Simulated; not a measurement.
## 1T-CaBr2 bilayer, AA: gap against applied field, fitted and tested on a withheld row

System: 1T-CaBr2 bilayer, AA, 4 Br and 2 Ca in the cell. Cell as run: a = 4.234, b = 4.234, c = 27.472 Å, angles 90.0, 90.0, 120.0°, 6 atoms. From the study “1T-CaBr2 bilayer (AA) in a perpendicular field”.

Method: plane-wave DFT, r2SCAN-D4, built-in PAW; response to a field along the normal, atoms held. The program's warnings: xc potential rough in thin density. Semilocal functionals give gaps that are too small, and excitons are not included. Spin-orbit coupling is left out.

The smaller of the gaps on the path and on the k-mesh, counted as 0 under 0.03 eV; in a wide-gap layer a fall can come from a state in the tilted vacuum.

The table, with one value held back:

```
applied field (V/Å)  gap (eV)
              -0.25    4.9408
              -0.03    5.3161
                  0    5.3283
               0.03    5.3161
               0.15         ?
               0.25    4.9408
```

**Question.** Choose a law, fit it, and give the withheld gap (applied field = 0.15 V/Å).

**Law.** A field shifts band edges to first order where they sit on different layers and to second order through mixing, so the gap is fitted as a parabola in the field. In symbols, E_g = c0 + c1 F + c2 F², with gap in eV.

**Fit.** Least squares on 5 rows gives c0 = 5.32387, c1 = 0 and c2 = -6.12957.

```
applied field (V/Å)  computed      fit  computed − fit
              -0.25    4.9408  4.94077         0.00003
              -0.03    5.3161  5.31835        -0.00225
                  0    5.3283  5.32387         0.00443
               0.03    5.3161  5.31835        -0.00225
               0.25    4.9408  4.94077         0.00003
```

The linear term is 0 eV per V/Å and the quadratic one -6.13 eV per (V/Å)².

**Prediction.** At applied field = 0.15 V/Å the law predicts 5.18595 eV. The computed value is 5.1421 eV, 0.04385 below the prediction (0.8 % of it). The row lies between fitted rows, so this is an interpolation. The miss is 18 times the rms residual of the fit, 0.00244.

So the prediction fails: the law follows the fitted rows but not this one.

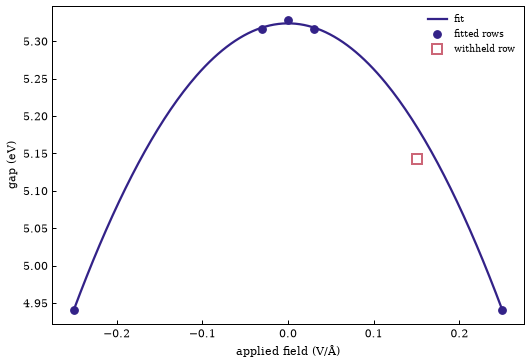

The rows, the fitted law and the withheld row.

Measured cost of this study's runs, whether or not they are used above (r2SCAN-D4, CaBr2, 6 atoms, k-mesh 12×12×1, cutoff 500 eV), all on 4 threads of Arm Neoverse V1, shared host:

| run | runs | wall time |
| --- | --- | --- |
| SCF, bands and DOS | 2 | 41 to 42 s each |
| SCF and bands | 4 | 33 to 35 s each |

[Logs are printed without paths, hosts, clocks, repeated set-up lines and the standing remarks that a program may print on its own settings, such as how far it seeks lower states.]

[Hosts, paths, dates, database ids (printed as entryN), source tags and the programs' standing remarks are cut or masked in the printed files.]

[Maps of the electrostatic potential energy from the program leave out the sawtooth potential of an applied field or a dipole correction, so their vacuum need not be flat; planar profiles and work functions include it.]
